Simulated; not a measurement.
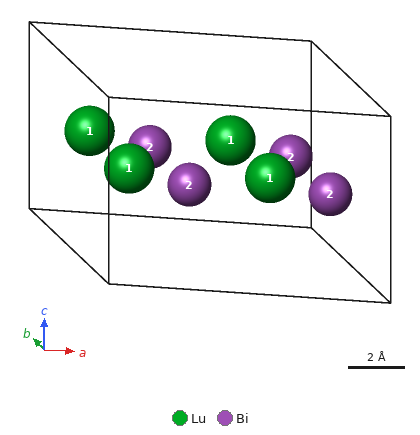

**Figure 1.** The input geometry (spheres-only view of the 2 × 2 repeat of the cell, with the vacuum cut short, seen slightly off an axis; atoms are numbered from 1 in the order of the input).

Single-point calculation, with input and output: LuBi

- system: LuBi (slab, 2 atoms in the cell)
- method: DFT, PBE, dispersion d3bj, plane waves, PAW, no spin polarisation

Figures and captions count atoms from 1; the log counts them from 0 in places.

Input file:
```yaml
crystal:
  lattice:
    - [5.2619832919, 0.0, 0.0]
    - [-2.6309916459, 4.5570112051, 0.0]
    - [0.0, 0.0, 28.0]
  atoms:
    - { symbol: Lu, position: [0.3333333333, 0.6666666667, 0.5002698808] }
    - { symbol: Bi, position: [0.6666666667, 0.3333333333, 0.4997301192] }
  periodic: [true, true, false]
basis:
  ecutwfc: 420
kpoints:
  mp_grid: { grid: [6, 6, 1] }
hamiltonian:
  xc: pbe
  dispersion: d3bj
scf:
  occupations: { method: gaussian, width: 0.02 }
  convergence: { dr2_threshold: 1.0e-06 }
output:
  forces: true
  eigenvalues: true
  stress: true
```

Run as:
```bash
dft run input.yaml --threads 2 --pin off --max-ram 5632MiB --backend cpu --events-out ev --progress --plain --runs-dir out
```

What the program printed:
```
Warning: scf.convergence.dr2_threshold = 1e-6 eV is looser than this run's default, which is 1e-7 eV or tighter. The error in the forces grows as the threshold's square root, so leave the key out unless less accurate forces are enough
Warning: output.stress: scf.convergence.dr2_threshold = 1e-6 eV is looser than the 2e-10 eV advised for a printed stress (1e-10 eV for each atom of the cell: 2). What an SCF threshold leaves in a stress goes as its square root, and in the free energy as the threshold itself, and one threshold admits the most on a small cell: of the crystals measured, under no hybrid functional and no lock of the moments, on runs that ended without the residual-converged pass, on stresses that held no estimate of that error, the worst erred by over 100 MPa in a component at 1e-7 eV an atom and by under 5 at 1e-10. Set scf.convergence.dr2_threshold to 2e-10 eV or tighter. The threshold is an SCF's pass mark: one that does not reach it within its budget of iterations ends unconverged, or closes short of it on a stop that the run arms, and scf.convergence.dr2_threshold's page says what that costs each kind of run
Engine: dft, aarch64-unknown-linux-gnu
Pseudopotentials: kind: paw
Pseudopotential: Lu, paw, valence charge 25, recommended cutoff 420 eV (normal), Lu.paw
Pseudopotential: Bi, paw, valence charge 15, recommended cutoff 420 eV (normal), Bi.paw
Functional definition: PBE
  parameter kappa = 0.804
  parameter beta = 0.06672455060314922
  exchange = pbe_x(kappa = kappa, mu = beta*pi^2/3)
  correlation = pbe_c(beta = beta)
Crystal: 2 atoms, lattice volume = 671.410 Å³
Basis set: ecut = 420 eV, 13155 PW (Γ), exchange–correlation on 72×72×384 points (8 copies of the dense FFT grid, shifted against one another)
Bands: 24, of which v1, the nominal top of the filled ones, is band 20 counted from 1 (19 counted from 0)
Symmetry: 6 space group operations
Space group: P3m1 (ITA 156), of the structure as read, at distance tolerance 8.8e-5 Å
k-points: 7 of 36 (time reversal used)
Non-local potential: Lu, projectors of the file, l = 0: 3, l = 1: 2, l = 2: 2, l = 3: 3
Non-local potential: Bi, projectors of the file, l = 0: 2, l = 1: 2, l = 2: 2, l = 3: 2
PAW form: soft (Blöchl's): semilocal exchange-correlation on the pseudo side does not see the compensation charge
PAW one-centre angular grid: Lu, 590 points (default); XC on 64 Gauss nodes
PAW one-centre angular grid: Bi, 590 points (default); XC on 64 Gauss nodes
Initial density: superposition of atomic densities (neutral atoms: chi_scale 0, normalization atom), corrected by the library's trained network
Initial wavefunctions: pseudopotential atomic-orbital guess
Functional: x = pbe(κ = 0.804, μ = 0.2195149727645171), c = pbe(β = 0.06672455060314922)
SCF iter   1: F=—  HF=-27128.416384 eV  |F-HF|=—  |Δ(HF+E_count)|=         —  Δρ=1.18e-3  dr2=1.81e-2  ethr=1.77e-3  ⟨swp⟩=13.4  Hψ=1203  notcnv=0
preconditioner: auto → Resta (q_TF=auto, 1.705 Å⁻¹)  ε∞=1.9  [insulator: Δε(μ)=0.953 eV  Ē_g=6.948 eV  σ=0.020 eV  W_gap=1.00  n_scr=68 (ndim 8)  ℏωp=6.7 eV  f_vac=0.819  D(μ)=0.00/eV (n_scr^D=0)  ε∞_Penn≈1.9  vacuum switching on, ρ_ref=3.5e-3 e/Å³]
SCF iter   2: F=—  HF=-27128.417957 eV  |F-HF|=—  |Δ(HF+E_count)|=   1.57e-3  Δρ=6.15e-4  dr2=2.53e-3  ethr=4.51e-5  ⟨swp⟩=4.1  Hψ=483  notcnv=0
SCF iter   3: F=—  HF=-27128.419419 eV  |F-HF|=—  |Δ(HF+E_count)|=   1.46e-3  Δρ=3.32e-4  dr2=8.20e-4  ethr=6.32e-6  ⟨swp⟩=2.1  Hψ=337  notcnv=0
SCF iter   4: F=—  HF=-27128.419801 eV  |F-HF|=—  |Δ(HF+E_count)|=   3.83e-4  Δρ=1.48e-4  dr2=1.55e-4  ethr=2.05e-6  ⟨swp⟩=3.1  Hψ=409  notcnv=0
SCF iter   5: F=—  HF=-27128.419950 eV  |F-HF|=—  |Δ(HF+E_count)|=   1.48e-4  Δρ=3.43e-5  dr2=1.22e-5  ethr=3.88e-7  ⟨swp⟩=2.4  Hψ=321  notcnv=0
SCF iter   6: F=-27128.419966 eV  HF=-27128.419965 eV  |F-HF|=8.29e-7  |Δ(HF+E_count)|=   1.49e-5  Δρ=1.28e-5  dr2=9.99e-7  ethr=2.50e-9  ⟨swp⟩=10.6  Hψ=1342  notcnv=0
SCF 1 converged in 6 iterations: F = -27128.419966 eV  dr2 = 9.99e-7
  greatest PAW one-centre occupation: 0.998 electrons in one spin orbital (limit 2), on the Lu atom at site 0 (counted from 0), in its partial waves of l = 0
SCF converged after 6 iterations
Free energy (F): -27128.419966 eV
Harris-Foulkes:  -27128.419965 eV  (|F-HF|=8.29e-7)
Internal energy: -27128.419966 eV  (E = F + TS)
E sigma→0 (E₀):  -27128.419966 eV
Fermi energy:    -4.239943 eV
--- Per-component energies (eV) ---
  E_band       = -780.917917
  E_kinetic    = 714.762960
  E_local      = -48142.292147  (includes V_loc(G=0)·N_el)
  E_nonlocal   = 1135.143211
  E_hartree    = 22920.551160
  E_xc         = -364.760787
  E_vxc        = -396.439820  (∫ρ·V_xc dr)
  E_paw        = -18038.068964  (= ΣΔE_a)
  E_vpaw       = 66.753019  (= ΣTr[D̂ρ^β])
  E_aug_tail   = -0.000404  (compensation charges beyond the density's cutoff)
  E_ewald      = 14646.473934
  E_disp       = -0.228927  (pairwise vdW)
  E_smearing   = -0.000000  (= −TS)
  E_closure    = 0.000000  (closes the sum)
  Σ components = -27128.419966   (vs F -27128.419966, Δ=0.00e0)
--- Forces (eV/Å), atoms counted from 1 ---
  atom   1  Lu    -0.00000000    -0.00000000    -0.00527306
  atom   2  Bi     0.00000000     0.00000000     0.00540045
  max |Σ_I F_I| component: 1.27e-4 eV/Å
--- 2D stress c σ (N/m, compression-positive) ---
       -1.837133       0.000000       0.000000
       -0.000000      -1.837133      -0.000000
        0.000000       0.000000       0.000000
  P = ½ c Tr σ = -1.8371 N/m
--- Band table (eV; the first three rows and the last of 7) ---
  k-point 0: bands = ["-61.8044", "-32.6554", "-32.3272", "-32.3272", "-25.5743", "-25.5743", "-25.5433", "-25.5308", "-25.5308", "-13.9860", "-10.5565", "-10.5366", "-10.5366", "-10.4831", "-10.4831", "-10.4110", "-10.3984", "-5.4557", "-5.4557", "-4.7872", "-3.7664", "-2.2626", "-2.2626", "-1.8214"]
  k-point 1: bands = ["-61.8044", "-32.6554", "-32.3278", "-32.3268", "-25.5789", "-25.5760", "-25.5410", "-25.5309", "-25.5306", "-13.9146", "-10.5559", "-10.5369", "-10.5357", "-10.4835", "-10.4830", "-10.4117", "-10.4013", "-5.9470", "-5.3364", "-4.7817", "-3.3657", "-2.2996", "-2.1505", "-1.5576"]
  k-point 2: bands = ["-61.8043", "-32.6554", "-32.3288", "-32.3261", "-25.5870", "-25.5793", "-25.5377", "-25.5310", "-25.5303", "-13.7642", "-10.5547", "-10.5376", "-10.5335", "-10.4842", "-10.4828", "-10.4131", "-10.4094", "-6.5629", "-5.0564", "-4.7632", "-3.0541", "-2.3704", "-2.1983", "-1.9180"]
  k-point 6: bands = ["-61.8043", "-32.6555", "-32.3294", "-32.3258", "-25.5893", "-25.5853", "-25.5355", "-25.5313", "-25.5298", "-13.6452", "-10.5538", "-10.5391", "-10.5297", "-10.4844", "-10.4830", "-10.4218", "-10.4111", "-6.6785", "-5.3742", "-4.7137", "-2.7578", "-2.7433", "-2.6981", "-1.5526"]
```

Key numbers:

```json
{"quantity": "outcome", "value": "converged"}
{"quantity": "electrons treated", "value": "40"}
{"quantity": "free energy", "value": "−27128.4200 eV"}
{"quantity": "Fermi energy", "value": "−4.240 eV"}
{"quantity": "gap on the k-point mesh", "value": "0.95 eV"}
{"quantity": "largest force (length of the vector)", "value": "0.005 eV/Å"}
{"quantity": "hardware", "value": "2 threads of Arm Neoverse V1, 24 GiB of memory available, shared host"}
{"quantity": "wall time", "value": "6 s (CPU time 12 s)"}
{"quantity": "peak memory", "value": "0.69 GiB"}
```

Remarks:

Settings chosen away from the usual ones: scf.convergence.dr2_threshold set to 1e-06. Warnings of the run: the SCF threshold is loose for the printed forces; the SCF threshold is looser than advised for the printed stress. Spin–orbit coupling is left out, which matters for Bi.
